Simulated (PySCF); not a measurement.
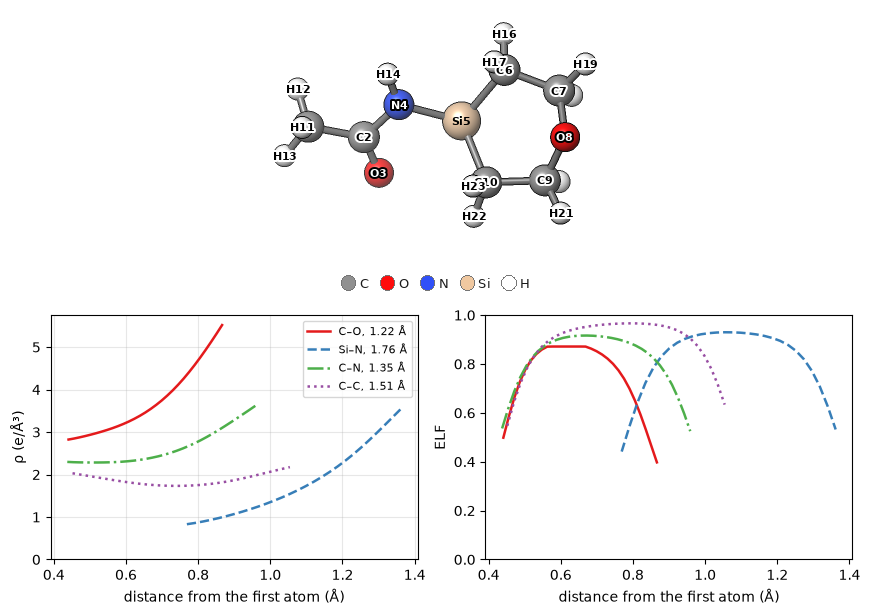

C₆H₁₃NO₂Si (SMILES CC(=O)N[SiH]1CCOCC1). Electron density and electron localisation function along straight lines between neighbouring atoms. The curves leave out the atomic cores. The structure is drawn too.

Geometry: GFN2-xTB.

Level of theory: PBE0/pcSseg-1, SCF density, gas phase, non-relativistic in PySCF 2.14.0.

Input

```
{"job": {"kind": "nmr", "xc": "PBE0", "basis": "pcSseg-1"}, "charge": 0, "multiplicity": 1}
C      3.899412     0.103057    -0.380740
C      2.483803    -0.396311    -0.260308
O      2.134368    -1.532554    -0.515607
N      1.549018     0.477430     0.155997
Si    -0.038301    -0.264478     0.287761
C     -1.189917     1.100391     0.934512
C     -2.623875     0.649861     0.666827
O     -2.892530     0.398757    -0.690827
C     -2.332814    -0.789595    -1.196860
C     -0.814118    -0.729739    -1.376815
H      3.940661     0.928025    -1.089266
H      4.247553     0.459765     0.586781
H      4.543501    -0.701502    -0.723447
H      1.808050     1.418652     0.399112
H      0.027236    -1.367789     1.249457
H     -1.079988     1.287568     2.001150
H     -1.028005     2.047152     0.418461
H     -2.839140    -0.251716     1.260608
H     -3.336443     1.429924     0.952828
H     -2.590044    -1.629613    -0.533900
H     -2.829654    -0.942589    -2.159516
H     -0.460155    -1.688459    -1.749248
H     -0.583370     0.020746    -2.135128
```

Command:

```sh
OMP_NUM_THREADS=1 python probes_run.py task.json out
```

**What can be read from the curves?**

C–O (1.22 Å): the density is about 3.2 e/Å³ at the midpoint; the ELF peaks at about 0.85 between the atoms: a short, multiple covalent bond.
Si–N (1.76 Å): ρ is about 1 e/Å³ halfway; the ELF peaks at about 0.95 between the atoms, as expected for a shared but strongly polarised pair.
C–N (1.35 Å): ρ is about 2.4 e/Å³ halfway; the ELF peaks at about 0.90 between the atoms (localised, covalent bonding).
C–C (1.51 Å): ρ at the midpoint is about 1.7 e/Å³; the ELF peaks at about 0.95 between the atoms, as expected for a shared electron pair.

Time and hardware: the PBE0/pcSseg-1 NMR shielding run behind this (23 atoms in its input) took 65 s of wall time on one thread of Arm Neoverse V2, with a peak memory of 1.1 GiB. The host was shared, so the time is rough.
